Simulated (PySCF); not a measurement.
**Geometry relaxation of C4H2N2 (charge +1)**

System: C4H2N2, charge +1, multiplicity 2.
Method: PBE0-D3(BJ)/def2-SVP geometry optimisation, gas phase (PySCF 2.14.0).

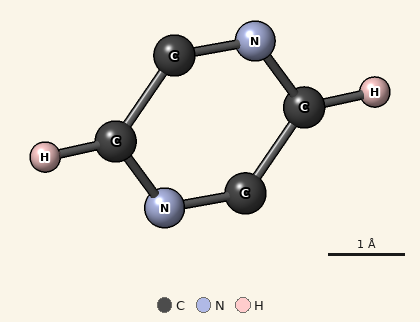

The input geometry (ball-and-stick view, seen at a tilt). Bond lengths as drawn: C–C 1.38 Å, C–H 1.08 Å and C–N 1.24 to 1.33 Å.

### Input
```
{"job": {"xc": "PBE0", "basis": "def2-SVP", "d3": "d3bj", "grid": 1, "kind": "geom"}, "charge": 1, "multiplicity": 2}
C      1.026910    -0.655362     0.013907
C      1.267530     0.704732    -0.009295
N      0.066148     1.264695    -0.042221
C     -1.017269     0.666581    -0.048582
C     -1.257761    -0.693597    -0.023615
N     -0.056441    -1.253781     0.007925
H      2.192705     1.261728    -0.003187
H     -2.182825    -1.250980    -0.025748
```

The first line tells a small driver script what to run in PySCF; the rest is the geometry in Å.

Run on 1 CPU thread, shared host.

Launched with:
```bash
OMP_NUM_THREADS=1 python <driver script> task.json out
```

### What the program printed
```
step   0  E = -262.16706481  max force = 0.018666
step   1  E = -262.16831945  max force = 0.002165
step   2  E = -262.16833115  max force = 0.000104
optimisation converged
```

### Trajectory as extended XYZ (Å, eV, eV/Å), 3 frames, from step=0 to step=2
```
8
Properties=species:S:1:pos:R:3:forces:R:3 step=0 energy=-7133.92920
C     1.0269   -0.6554    0.0139   -0.1849  -0.9369   0.0185
C     1.2675    0.7047   -0.0093    0.1716   0.0967  -0.0007
N     0.0662    1.2647   -0.0422   -0.9557   0.3818  -0.0236
C    -1.0173    0.6666   -0.0486    0.1822   0.9306  -0.0152
C    -1.2578   -0.6936   -0.0236   -0.1745  -0.1007  -0.0001
N    -0.0564   -1.2538    0.0079    0.9598  -0.3754   0.0253
H     2.1927    1.2617   -0.0032    0.4320   0.1783   0.0020
H    -2.1828   -1.2510   -0.0257   -0.4304  -0.1743  -0.0063
8
Properties=species:S:1:pos:R:3:forces:R:3 step=1 energy=-7133.96334
C     1.0350   -0.6669    0.0154    0.0647   0.0239   0.0014
C     1.2631    0.7101   -0.0103    0.0422   0.0424   0.0004
N     0.0504    1.2799   -0.0430    0.1110   0.0509   0.0001
C    -1.0252    0.6779   -0.0483   -0.0649  -0.0235  -0.0012
C    -1.2533   -0.6991   -0.0225   -0.0413  -0.0416   0.0012
N    -0.0406   -1.2689    0.0102   -0.1114  -0.0511  -0.0011
H     2.2062    1.2639   -0.0060   -0.0649  -0.0149  -0.0014
H    -2.1965   -1.2529   -0.0264    0.0646   0.0139   0.0006
8
Properties=species:S:1:pos:R:3:forces:R:3 step=2 energy=-7133.96366
C     1.0353   -0.6668    0.0158   -0.0030   0.0030   0.0007
C     1.2629    0.7108   -0.0110    0.0000   0.0007  -0.0001
N     0.0508    1.2808   -0.0439   -0.0053  -0.0041  -0.0003
C    -1.0256    0.6778   -0.0485    0.0026  -0.0034  -0.0006
C    -1.2531   -0.6998   -0.0217    0.0002  -0.0010   0.0003
N    -0.0411   -1.2698    0.0112    0.0053   0.0046   0.0001
H     2.2024    1.2673   -0.0075    0.0017  -0.0023  -0.0002
H    -2.1927   -1.2563   -0.0251   -0.0016   0.0025   0.0001
```

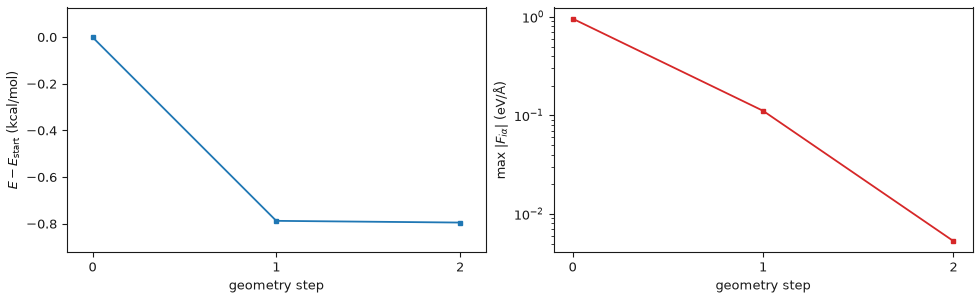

Progress of the relaxation, step by step (steps are counted from 0).

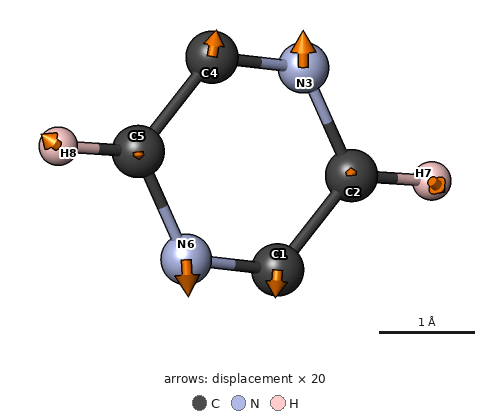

The starting structure with the displacements as orange arrows, magnified 20 times (ball-and-stick view, seen at a tilt). The two geometries are laid on each other by the best rigid fit. The largest moves after the best rigid fit, 0.020 Å, are those of N3 and N6. Largest moves by element: N 0.020 Å, C 0.015 Å, H 0.013 Å. Distances before and after: C1–C2 1.381 → 1.397 Å, C2–N3 1.326 → 1.340 Å, C2–H7 1.080 → 1.092 Å. Over 2 geometry steps the energy falls by 0.79 kcal/mol. The largest force component goes from 0.96 to 0.0053 eV/Å. (Atoms are counted from 1 in the order of the input.)

### Summary

```tsv
quantity	value
outcome	converged
total energy	−262.168331 hartree
⟨S²⟩	0.807
point group	C2h
wall time	19 s
peak memory	0.68 GiB
```

Hardware used: one thread of Arm Neoverse N1. The machine was shared with other jobs.
